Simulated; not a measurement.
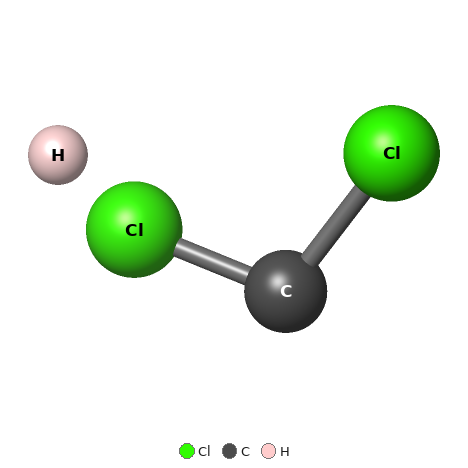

A ball-and-stick model of a molecule. Every bond is drawn as one stick, whatever its order.

Charge −1, singlet. Computed geometry: PBE0-D4/def2-TZVPD optimisation. No frequency run is at hand to confirm it as a minimum.

Describe the molecule.

The species is CHCl2(-). Judged by distances it falls into 2 fragments: CCl2, H. The point group is C1. Coordination: 1 C bent.

The PBE0-D4/def2-TZVPD run behind this (4 atoms in its input) took 21 s of wall time on 2 threads of Arm Neoverse V2. The host was shared, and the program was a development build.
